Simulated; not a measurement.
# BN(111) slab, H on both faces: relax, then compare functionals

The script relaxes the structure on one functional and then asks how far other functionals disagree on that geometry.

Method: Kohn-Sham DFT, PBE, PAW, plane waves; other functionals as single points.

### 1. The starting structure

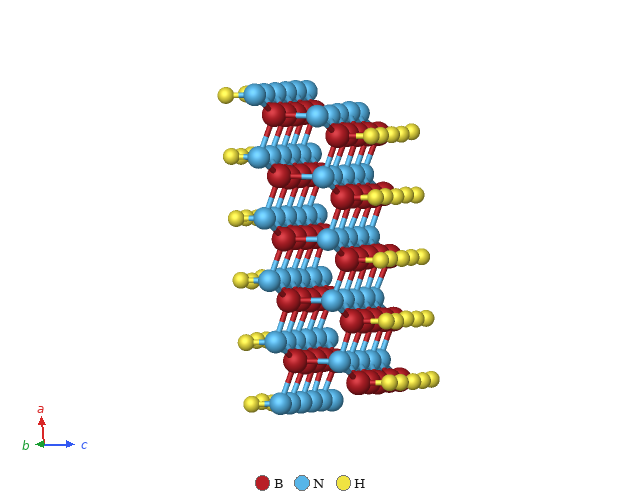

The starting structure, seen from the side, with the c axis across the page (boron red, nitrogen blue, hydrogen yellow). Some periodic images of atoms are drawn too.

The cell holds 150 atoms: 50 B, 50 N and 50 H. Its edges and angles: a = 12.784 Å, b = 12.784 Å, c = 16.820 Å, α = 90.0°, β = 90.0°, γ = 60.0°. Zinc-blende BN (a = 3.616 A), (111) slab of 4 atomic planes, 5 x 5 surface cells, H on the broken bonds of both faces, 12 A of vacuum; displaced by a Gaussian of 0.02 A. Regions: slab, 100 atoms (50 B and 50 N); hydrogen, 50 atoms (50 H). Vacuum lies along c.

### 2. The script

ASE makes the structure inside the script; the seeds are typed, so the same atoms come back each time. The cell is 11.0 Å or more across in its periodic directions, and the Γ point alone is taken as a first sampling. A smearing of 0.05 eV is typed, for levels that come near the Fermi level; it changes nothing where a wide gap is open. No cutoff is typed, so the potentials' recommended one is used (420 eV, 500 eV under r2SCAN). Relaxations have a force tolerance of 0.05 eV/Å and at most 73 steps, at fixed cell. Other functionals then run as single points, where residual forces hint at how far their own minimum lies, scaled by the stiffness.

Contents of study.py:

```python
import time
import warnings
import numpy as np
from ase import Atoms
from ase.build import bulk, make_supercell, surface
from ase.neighborlist import neighbor_list
import dft as az

warnings.simplefilter("ignore", az.DeckWarning)
u = bulk('BN', 'zincblende', a=3.616)
u.positions += np.array([0.2, 0.2, 0.2]) @ u.cell[:]; u.wrap(eps=1e-6)
full = surface(u, [1, 1, 1], 4, vacuum=5)
full.set_cell(full.cell.cellpar(), scale_atoms=True)  # standard orientation
full.set_tags(0)
full = make_supercell(full, [[5, 0, 0], [0, 5, 0], [0, 0, 1]])
full.set_cell(full.cell.cellpar(), scale_atoms=True)  # standard orientation
z = full.positions[:, 2] - full.positions[:, 2].min()
keep = (z > 1.99) & (z < 4.8)
i, j, D = neighbor_list('ijD', full, 1.8)
miss = keep[i] & ~keep[j]
bond = {'B': 1.19, 'N': 1.02}
caps = [full.positions[a] + d / np.linalg.norm(d) * bond[full[a].symbol] for a, d in zip(i[miss], D[miss])]
atoms = full[keep] + Atoms('H' * len(caps), caps)
atoms.set_tags([0] * keep.sum() + [1] * len(caps))
atoms.center(vacuum=6, axis=2); atoms.pbc = True
atoms.rattle(0.02, seed=50681)
atoms.wrap()
bond_cut = {('B', 'H'): 1.44, ('B', 'N'): 1.89, ('H', 'N'): 1.27}  # longest bond (A)
print(atoms.get_chemical_formula(), "-", len(atoms), "atoms; cell", atoms.cell.cellpar().round(3))

def setup(atoms):
    return (
        az.Crystal.from_ase(atoms)
        .calculation()
        .functional("pbe")
        .kpoints(1, 1, 1)
        .occupations("fermi_dirac", width=0.05)
    )

def relaxed(atoms):
    steps = []
    calc = setup(atoms).relax(force_tolerance=0.05, max_steps=73).forces()
    keep = lambda event: steps.append(event["data"]) if event["event"] == "relax_step" and event["data"].get("accepted", True) else None
    try:
        az.Session.from_yaml(calc.to_yaml()).plan(threads=4).execute(on_event=keep)
    except az.NonConvergedError as error:
        print("relaxation stopped at the step limit:", str(error).split(". ")[0])
    final = atoms.copy()
    if steps[-1].get("cell"):
        final.set_cell(steps[-1]["cell"]["cell_ang"])
    final.positions = steps[-1]["positions_ang"]
    print(f"{len(steps)} steps, energy change {steps[-1]['lagrangian_ev'] - steps[0]['lagrangian_ev']:+.3f} eV, largest force component {steps[-1]['allowed_force_max_ev_ang']:.3f} eV/A", flush=True)
    return final

def gap_of(report):
    e = np.concatenate(report["eigenvalues_ev"]); f = np.concatenate(report["occupations"])
    f = f / f.max()  # a half-filled level counts on both sides, so the gap is then zero
    return e[f > 0.3].max(), e[f < 0.7].min()

free = atoms.copy()
free.set_constraint()
before = setup(free).forces().band_table().run(threads=4).report
start = time.time()
final = relaxed(atoms)
final.set_constraint()
print(f"relaxation took {time.time() - start:.0f} s; cell now", final.cell.cellpar().round(3))
after = setup(final).forces().band_table().run(threads=4).report
print("              F (eV/atom)  largest force  gap (eV)")
for name, r in (("as built", before), ("relaxed", after)):
    homo, lumo = gap_of(r)
    print(f"{name:12s} {r['free_energy_ev'] / len(atoms):12.5f} {np.linalg.norm(r['forces_ev_ang'], axis=1).max():14.3f} {max(lumo - homo, 0):9.3f}")

def bonds(a):
    i, j, d = neighbor_list("ijd", a, bond_cut)
    pair = np.array(["-".join(sorted(p)) for p in zip(np.array(a.symbols)[i], np.array(a.symbols)[j])])
    return {str(p): (int((pair == p).sum() // 2), round(float(d[pair == p].mean()), 3), round(float(d[pair == p].std()), 3)) for p in sorted(set(pair))}

print("bonds as built (count, mean, spread):", bonds(atoms))
print("bonds relaxed:                       ", bonds(final))
print("other functionals on the relaxed geometry")
print("    functional  rms force (eV/A)  gap (eV)  time (s)")
for xc, vdw in [("revpbe", "d3bj"), ("pbesol", None), ("r2scan", "d4")]:
    start = time.time()
    try:
        r = setup(final).functional(xc, dispersion=vdw or 'none').forces().band_table().run(threads=4).report
    except az.DftError as error:
        print(xc, 'failed:', str(error)[:110])
        continue
    homo, lumo = gap_of(r)
    print(f"{xc + ('+' + vdw if vdw else ''):>14s} {np.sqrt(np.mean(np.square(r['forces_ev_ang']))):17.3f} {max(lumo - homo, 0):9.3f} {time.time() - start:9.1f}", flush=True)
```

The run is started by

```sh
python study.py
```

Output:

```text
H50B50N50 - 150 atoms; cell [12.784 12.784 16.82  90.    90.    60.   ]
4 steps, energy change -4.373 eV, largest force component 0.003 eV/A
relaxation took 60 s; cell now [12.784 12.784 16.82  90.    90.    60.   ]
              F (eV/atom)  largest force  gap (eV)
as built       -185.92463          5.962     1.150
relaxed        -185.95378          0.004     1.249
bonds as built (count, mean, spread): {'B-H': (25, 1.191, 0.033), 'B-N': (175, 1.567, 0.028), 'H-N': (25, 1.019, 0.031)}
bonds relaxed:                        {'B-H': (25, 1.2, 0.0), 'B-N': (175, 1.567, 0.026), 'H-N': (25, 1.031, 0.0)}
other functionals on the relaxed geometry
    functional  rms force (eV/A)  gap (eV)  time (s)
   revpbe+d3bj             0.039     1.263      21.1
        pbesol             0.104     1.319      21.4
     r2scan+d4             0.112     1.737      72.7
```

The job ended after 3.6 min (4 threads of Arm Neoverse V1, shared host; peak memory 6.5 GiB).

### 3. Looking at the results

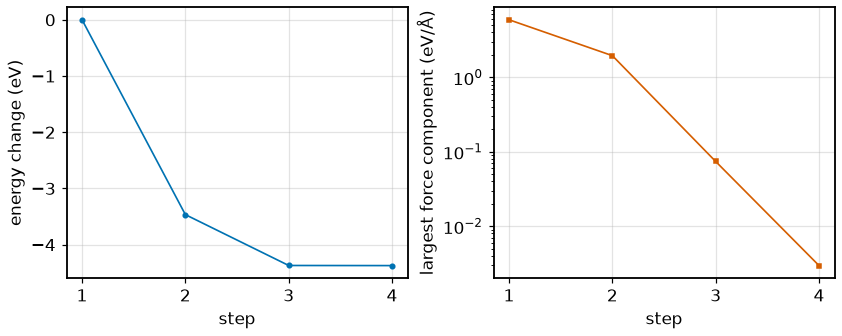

Energy and largest force along the relaxation.

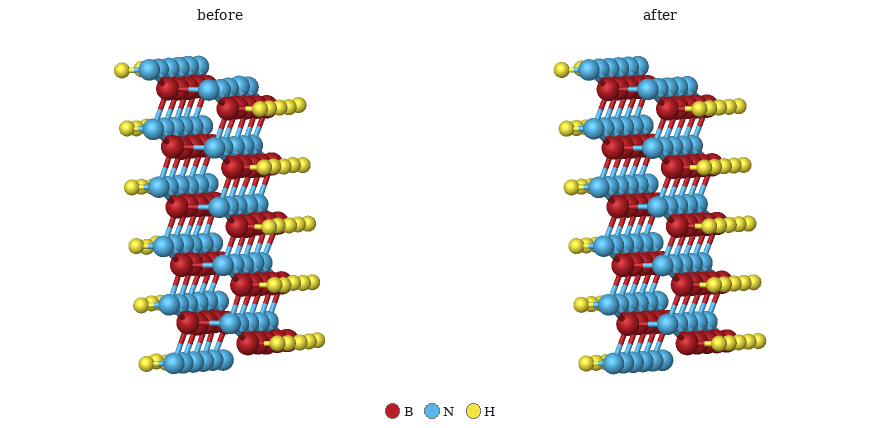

The structure before and after the relaxation, drawn at the same scale.

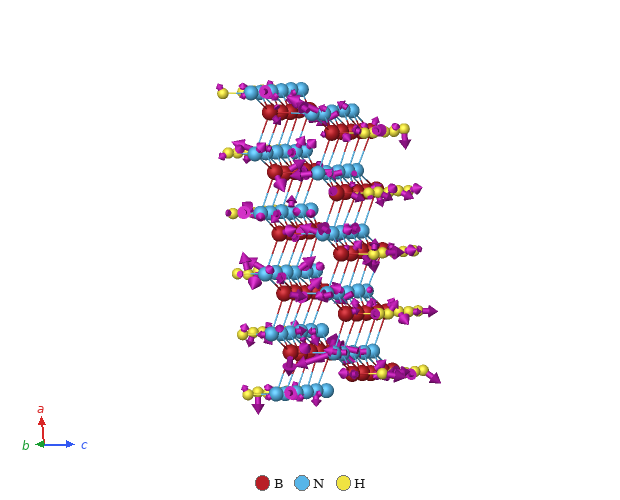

Displacements in the relaxation, exaggerated; the longest in the cell stands for 0.10 Å. Some periodic images of atoms are drawn too.

The atoms that moved most (Å):

```csv
atom,dx,dy,dz,length
N20,-0.022,0.025,-0.095,0.100
N96,0.048,0.000,-0.087,0.099
B5,-0.017,0.023,0.092,0.096
N8,0.006,-0.024,-0.081,0.085
B41,0.003,0.040,0.071,0.081
N88,-0.038,0.008,-0.065,0.076
H145,0.032,0.007,-0.066,0.073
H125,0.034,-0.014,-0.061,0.071
```

These labels count atoms from 1, where the script counts from 0.

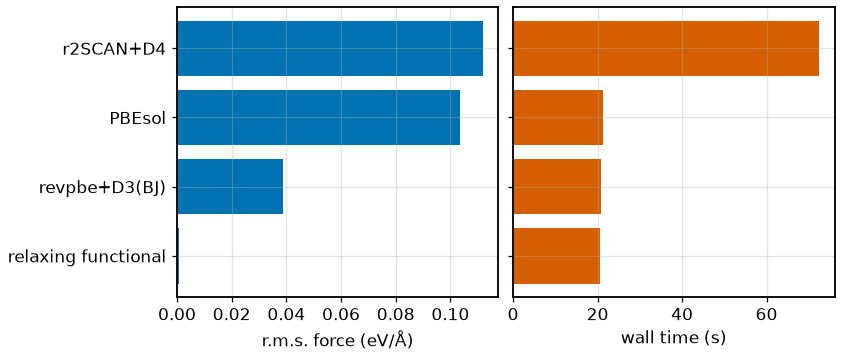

Residual force and time of each functional on the relaxed geometry.

### 4. Results

- energy gained by relaxing: 29.2 meV/atom
- largest force: 6.0 → 0.0035 eV/Å
- gap on the mesh: 1.15 → 1.25 eV
- residual force on the relaxed geometry: 0.039 eV/Å (revpbe+D3(BJ)) to 0.11 eV/Å (r2SCAN+D4)
- gap under the other functionals: 1.26 eV (revpbe+D3(BJ)) to 1.74 eV (r2SCAN+D4)

Relaxing lowers the energy by 29.2 meV/atom over 4 accepted steps, the start counted, which includes undoing the random displacements of the start. Mean bond lengths within the typed cutoffs (spread in brackets): B-H 1.191 (0.033) → 1.200 (0.000) Å; B-N 1.567 (0.028) → 1.567 (0.026) Å; H-N 1.019 (0.031) → 1.031 (0.000) Å. Relaxing widens the gap by 0.099 eV. On that geometry r2SCAN+D4 leaves the largest residual forces, 0.11 eV/Å r.m.s. against 8.8e-4 for the functional that relaxed it. The other functionals move the gap by up to 0.49 eV, against 0.099 eV for the relaxation. Part of the relaxation's effect on the gap and on the spread of bonds only undoes the random displacements. Unless the band edges fold onto the sampled k-points, the gap at this level is narrower than the printed one, by up to an eV in wide bands, and a small gap may close. Local and semilocal functionals put gaps too low. The library's default PAW files were made with PBE and serve all functionals here, which enters the differences, as does r2SCAN's higher cutoff. In a slab, wire or cluster the gap can be set by surface or vacuum states and not by the bulk bands. No dipole correction is set, which matters where the two faces of the slab differ. The k-sampling is coarse for a crystal this narrow and wasn't tested: gaps can be off by tenths of an eV or more and small forces by their own size; differences on the same mesh are the more reliable part, a hybrid's apart.

[Logs are printed without paths, hosts, clocks, repeated set-up lines and the standing remarks that a program may print on its own settings, such as how far it seeks lower states.]

[Hosts, paths, dates, database ids (printed as entryN), source tags and the programs' standing remarks are cut or masked in the printed files.]

[Scripts of this kind were picked in part by their result: those with far moves, changed bonds, near-zero gaps or large misses at database cells are mostly left out.]
